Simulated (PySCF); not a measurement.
## C$_{2}$H$_{6}$S: property calculation

System: C$_{2}$H$_{6}$S.
Method: HF/6-31+G*, RHF (PySCF 2.14.0).

The geometry comes from this level: PBE0-D4/def2-TZVP.

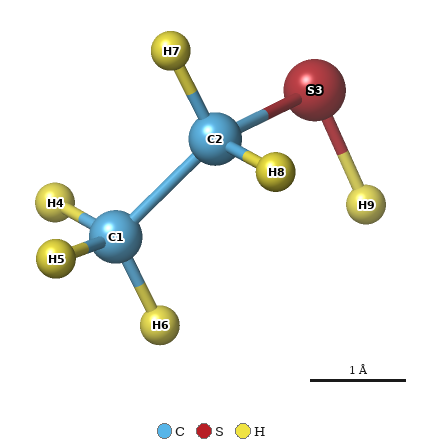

**Figure 1.** The structure (ball-and-stick view, seen at a tilt; atoms are numbered from 1 in the order of the input).

**Input (run.py)**
```python
import numpy
from pyscf import gto, scf, lo

mol = gto.M(
    atom='''
C       -0.681060       0.352580      -0.582130
C        0.639520      -0.221900      -0.114960
S        0.539160      -1.132170       1.449440
H       -1.434960      -0.430450      -0.679020
H       -0.564240       0.844440      -1.552390
H       -1.058220       1.094540       0.125580
H        1.015160      -0.960450      -0.827390
H        1.403980       0.552440      -0.028340
H        0.140660      -0.099050       2.209210
''',
    max_memory=1860,
    verbose=4,
    basis='6-31+g*',
)

mf = mol.RHF()
mf.conv_tol = 1e-10
mf.kernel()
if not mf.converged:
    mf = mf.newton().run(mf.mo_coeff, mf.mo_occ)

e_final = mf.e_tot
print(f'total energy: {e_final:.8f} hartree')
mf.analyze()
quad = mf.quad_moment()
occ = mf.mo_coeff[:, mf.mo_occ > 0]
iaos = lo.vec_lowdin(lo.iao.iao(mol, occ), mf.get_ovlp())
c = iaos.T @ mf.get_ovlp() @ occ
pop_iao, q_iao = scf.hf.mulliken_pop(lo.iao.reference_mol(mol), (c * mf.mo_occ[mf.mo_occ > 0]) @ c.T, numpy.eye(c.shape[0]), verbose=0)
print('IAO charges', numpy.round(q_iao, 4))
```

Hardware: 1 thread of Arm Neoverse V1, 24 GiB of memory available, shared host.

Launched with:
```bash
OMP_NUM_THREADS=1 python run.py
```

**What the program printed**
```
PySCF version 2.14.0

[INPUT] num. atoms = 9
[INPUT] num. electrons = 34
[INPUT] charge = 0
[INPUT] spin (= nelec alpha-beta = 2S) = 0
[INPUT] symmetry False subgroup None
[INPUT] Mole.unit = angstrom
[INPUT] Symbol           X                Y                Z      unit          X                Y                Z       unit  Magmom
[INPUT]  1 C     -0.681060000000   0.352580000000  -0.582130000000 AA   -1.287016874396   0.666279636999  -1.100066268893 Bohr   0.0
[INPUT]  2 C      0.639520000000  -0.221900000000  -0.114960000000 AA    1.208517651182  -0.419330227041  -0.217242915280 Bohr   0.0
[INPUT]  3 S      0.539160000000  -1.132170000000   1.449440000000 AA    1.018864737320  -2.139491226449   2.739044633990 Bohr   0.0
[INPUT]  4 H     -1.434960000000  -0.430450000000  -0.679020000000 AA   -2.711681399706  -0.813432610319  -1.283161833102 Bohr   0.0
[INPUT]  5 H     -0.564240000000   0.844440000000  -1.552390000000 AA   -1.066259068525   1.595760328628  -2.933591938514 Bohr   0.0
[INPUT]  6 H     -1.058220000000   1.094540000000   0.125580000000 AA   -1.999745979537   2.068380832381   0.237311806723 Bohr   0.0
[INPUT]  7 H      1.015160000000  -0.960450000000  -0.827390000000 AA    1.918374372613  -1.814987456339  -1.563540498204 Bohr   0.0
[INPUT]  8 H      1.403980000000   0.552440000000  -0.028340000000 AA    2.653137684367   1.043960300255  -0.053554838370 Bohr   0.0
[INPUT]  9 H      0.140660000000  -0.099050000000   2.209210000000 AA    0.265808876681  -0.187177372638   4.174801851650 Bohr   0.0

nuclear repulsion = 107.631681092105
number of shells = 38
number of NR pGTOs = 141
number of NR cGTOs = 70
basis = 6-31+g*
ecp = {}

******** <class 'pyscf.scf.hf.RHF'> ********
method = RHF
initial guess = minao
damping factor = 0
level_shift factor = 0
DIIS = <class 'pyscf.scf.diis.CDIIS'>
diis_start_cycle = 1
diis_space = 8
diis_damp = 0
SCF conv_tol = 1e-10
SCF conv_tol_grad = None
SCF max_cycles = 50
direct_scf = True
direct_scf_tol = 1e-13
Set gradient conv threshold to 1e-05
Initial guess from minao.
init E= -476.97288190249
  HOMO = -0.276366339567998  LUMO = 0.0493379268018792  gap/eV = 8.86286
cycle= 1 E= -476.693171374587  delta_E= 0.28  |g|= 0.321  |ddm|= 2.44
  HOMO = -0.346129286234339  LUMO = 0.070614790412423  gap/eV = 11.34018
cycle= 2 E= -476.729620822901  delta_E= -0.0364  |g|= 0.134  |ddm|= 0.858
  HOMO = -0.354692840757069  LUMO = 0.0784516530646551  gap/eV = 11.78646
cycle= 3 E= -476.734508364606  delta_E= -0.00489  |g|= 0.0386  |ddm|= 0.393
  HOMO = -0.356021044105953  LUMO = 0.0786240052995151  gap/eV = 11.82729
cycle= 4 E= -476.735176257936  delta_E= -0.000668  |g|= 0.00672  |ddm|= 0.153
  HOMO = -0.355190472489025  LUMO = 0.0787341070879819  gap/eV = 11.80769
cycle= 5 E= -476.735201082648  delta_E= -2.48e-05  |g|= 0.00191  |ddm|= 0.0251
  HOMO = -0.355782308841711  LUMO = 0.0787539736697722  gap/eV = 11.82433
cycle= 6 E= -476.735203931831  delta_E= -2.85e-06  |g|= 0.000517  |ddm|= 0.0164
  HOMO = -0.355757528387623  LUMO = 0.0787808254147788  gap/eV = 11.82439
cycle= 7 E= -476.73520414484  delta_E= -2.13e-07  |g|= 0.000138  |ddm|= 0.00232
  HOMO = -0.355805445650618  LUMO = 0.078787802840699  gap/eV = 11.82588
cycle= 8 E= -476.735204161601  delta_E= -1.68e-08  |g|= 3.24e-05  |ddm|= 0.00067
  HOMO = -0.355800588626594  LUMO = 0.0787884557547898  gap/eV = 11.82577
cycle= 9 E= -476.735204162335  delta_E= -7.34e-10  |g|= 9.19e-06  |ddm|= 0.000247
  HOMO = -0.355801870560454  LUMO = 0.0787889060614018  gap/eV = 11.82582
cycle= 10 E= -476.735204162396  delta_E= -6.05e-11  |g|= 2.56e-06  |ddm|= 8.98e-05
  HOMO = -0.355801906235094  LUMO = 0.0787889157244059  gap/eV = 11.82582
```

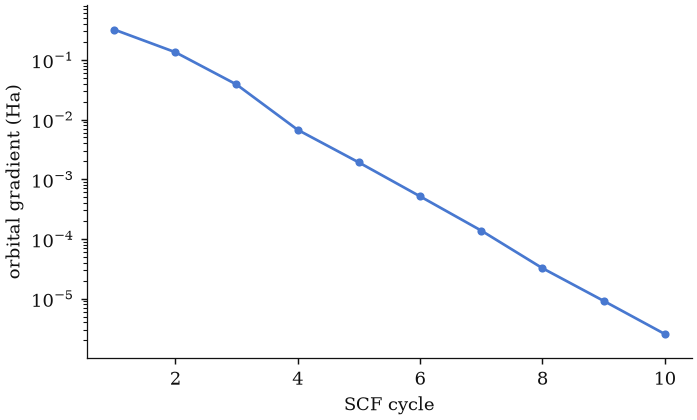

**Figure 2.** Convergence of the self-consistent field: orbital gradient against the SCF cycle. The residual falls at every step.

```
Extra cycle  E= -476.7352041624  delta_E= -4.09e-12  |g|= 1.05e-06  |ddm|= 1.24e-05
converged SCF energy = -476.7352041624
total energy: -476.73520416 hartree
**** SCF Summaries ****
Total Energy =                        -476.735204162400009
Nuclear Repulsion Energy =             107.631681092105495
One-electron Energy =                 -869.253487947862027
Two-electron Energy =                  284.886602693356508
Two-electron Coulomb Energy =          322.436430286346649
DFT Exchange-Correlation Energy =      -37.549827592990141
HOMO-LUMO gap [eV] =                    11.825818617089036
**** MO energy ****
MO #1   energy= -91.9330113707988  occ= 2
MO #2   energy= -11.2622365345173  occ= 2
MO #3   energy= -11.2262933517954  occ= 2
MO #4   energy= -8.94978318017763  occ= 2
MO #5   energy= -6.63213923952084  occ= 2
MO #6   energy= -6.63047970118234  occ= 2
MO #7   energy= -6.62828646489744  occ= 2
MO #8   energy= -1.07794826484743  occ= 2
MO #9   energy= -0.947812167947589 occ= 2
MO #10  energy= -0.825155877653986 occ= 2
MO #11  energy= -0.641145461925932 occ= 2
MO #12  energy= -0.595577441928343 occ= 2
MO #13  energy= -0.560070425372492 occ= 2
MO #14  energy= -0.526562682245452 occ= 2
MO #15  energy= -0.499573898961207 occ= 2
MO #16  energy= -0.448264647664089 occ= 2
MO #17  energy= -0.355801906235094 occ= 2
MO #18  energy= 0.0787889157244059 occ= 0
MO #19  energy= 0.0925536553409416 occ= 0
MO #20  energy= 0.095459072132086  occ= 0
MO #21  energy= 0.108980937536841  occ= 0
MO #22  energy= 0.127460200846901  occ= 0
MO #23  energy= 0.134666635166388  occ= 0
MO #24  energy= 0.140212032486342  occ= 0
MO #25  energy= 0.144301531012732  occ= 0
MO #26  energy= 0.152784448812509  occ= 0
MO #27  energy= 0.178742303902462  occ= 0
MO #28  energy= 0.197967120770905  occ= 0
MO #29  energy= 0.216740797578009  occ= 0
MO #30  energy= 0.241004933629235  occ= 0
MO #31  energy= 0.283264326581036  occ= 0
MO #32  energy= 0.335067272602637  occ= 0
MO #33  energy= 0.348535793996513  occ= 0
MO #34  energy= 0.356244663634402  occ= 0
MO #35  energy= 0.40702488102941   occ= 0
MO #36  energy= 0.451098615208747  occ= 0
MO #37  energy= 0.483099877545888  occ= 0
MO #38  energy= 0.655542066646513  occ= 0
MO #39  energy= 0.675406900097434  occ= 0
MO #40  energy= 0.68973398830005   occ= 0
MO #41  energy= 0.699057966898809  occ= 0
MO #42  energy= 0.786557251533327  occ= 0
MO #43  energy= 0.819895897076632  occ= 0
MO #44  energy= 0.880687143512339  occ= 0
MO #45  energy= 0.888980008496808  occ= 0
MO #46  energy= 0.907422385783658  occ= 0
MO #47  energy= 0.976031123660688  occ= 0
MO #48  energy= 1.02371141631123   occ= 0
MO #49  energy= 1.0580568418171    occ= 0
MO #50  energy= 1.14474268029515   occ= 0
MO #51  energy= 1.17962816354243   occ= 0
MO #52  energy= 1.20045832189466   occ= 0
MO #53  energy= 1.21165744193822   occ= 0
MO #54  energy= 1.25869308944533   occ= 0
MO #55  energy= 1.30729853296088   occ= 0
MO #56  energy= 1.35613608034058   occ= 0
MO #57  energy= 1.3816222675029    occ= 0
MO #58  energy= 1.44277467639961   occ= 0
MO #59  energy= 1.5235867629645    occ= 0
MO #60  energy= 1.75153207890115   occ= 0
MO #61  energy= 1.8207411047236    occ= 0
MO #62  energy= 1.87316972118521   occ= 0
MO #63  energy= 2.25983687246862   occ= 0
MO #64  energy= 2.28414292853023   occ= 0
MO #65  energy= 2.29331695194776   occ= 0
MO #66  energy= 2.57875925112506   occ= 0
MO #67  energy= 2.63803989697708   occ= 0
MO #68  energy= 2.66798189795758   occ= 0
MO #69  energy= 2.67652116156201   occ= 0
MO #70  energy= 2.96918810929551   occ= 0
 ** Mulliken pop on meta-lowdin orthogonal AOs  **
 ** Mulliken pop  **
pop of  0 C 1s            1.99998
pop of  0 C 2s            1.01363
pop of  0 C 3s            0.00255
pop of  0 C 4s            0.00061
pop of  0 C 2px           1.03337
pop of  0 C 2py           1.09299
pop of  0 C 2pz           1.09311
pop of  0 C 3px           0.00338
pop of  0 C 3py           0.00273
pop of  0 C 3pz           0.00276
pop of  0 C 4px           0.00055
pop of  0 C 4py           0.00044
pop of  0 C 4pz           0.00045
pop of  0 C 3dxy          0.00275
pop of  0 C 3dyz          0.00268
pop of  0 C 3dz^2         0.00196
pop of  0 C 3dxz          0.00096
pop of  0 C 3dx2-y2       0.00087
pop of  1 C 1s            1.99998
pop of  1 C 2s            1.03259
pop of  1 C 3s            0.00237
pop of  1 C 4s            0.00120
pop of  1 C 2px           1.06472
pop of  1 C 2py           1.07610
pop of  1 C 2pz           0.99894
pop of  1 C 3px           0.00293
pop of  1 C 3py           0.00217
pop of  1 C 3pz           0.00239
pop of  1 C 4px           0.00069
pop of  1 C 4py           0.00103
pop of  1 C 4pz           0.00119
pop of  1 C 3dxy          0.00310
pop of  1 C 3dyz          0.00315
pop of  1 C 3dz^2         0.00196
pop of  1 C 3dxz          0.00123
pop of  1 C 3dx2-y2       0.00118
pop of  2 S 1s            2.00000
pop of  2 S 2s            1.99998
pop of  2 S 3s            1.69713
pop of  2 S 4s            0.00587
pop of  2 S 5s            0.00031
pop of  2 S 2px           2.00000
pop of  2 S 2py           1.99998
pop of  2 S 2pz           1.99996
pop of  2 S 3px           1.90056
pop of  2 S 3py           1.40062
pop of  2 S 3pz           1.01378
pop of  2 S 4px           0.00609
pop of  2 S 4py           0.00456
pop of  2 S 4pz           0.01207
pop of  2 S 5px           0.00067
pop of  2 S 5py           0.00020
pop of  2 S 5pz           0.00118
pop of  2 S 3dxy          0.00302
pop of  2 S 3dyz          0.01557
pop of  2 S 3dz^2         0.00388
pop of  2 S 3dxz          0.00151
pop of  2 S 3dx2-y2       0.00462
pop of  3 H 1s            0.89676
pop of  3 H 2s            0.00761
pop of  4 H 1s            0.90289
pop of  4 H 2s            0.00720
pop of  5 H 1s            0.90750
pop of  5 H 2s            0.00698
pop of  6 H 1s            0.88960
pop of  6 H 2s            0.00797
pop of  7 H 1s            0.89585
pop of  7 H 2s            0.00832
pop of  8 H 1s            0.93902
pop of  8 H 2s            0.00605
 ** Mulliken atomic charges  **
charge of    0C =     -0.25577
charge of    1C =     -0.19691
charge of    2S =     -0.07157
charge of    3H =      0.09563
charge of    4H =      0.08991
charge of    5H =      0.08552
charge of    6H =      0.10243
charge of    7H =      0.09583
charge of    8H =      0.05493
Dipole moment(X, Y, Z, Debye): -0.24085,  1.56001, -1.03400
Traceless quadrupole moment (Debye*A):

IAO charges [-0.3588 -0.2929 -0.0437  0.1311  0.1237  0.1204  0.1394  0.132   0.0488]
```

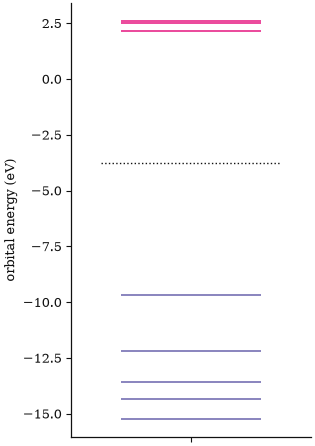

**Figure 3.** Orbital energies near the frontier; the dotted line parts filled from empty levels, and levels within 0.02 eV of each other stand side by side. Highest filled −9.68 eV, lowest empty 2.14 eV, 11.82 eV apart.

**Summary**

```tsv
quantity	value
outcome	converged
total energy	−476.735204 hartree
basis functions	70
HOMO	−9.68 eV
LUMO	2.14 eV
dipole moment	1.89 D
wall time	1.6 s
peak memory	0.14 GiB
```
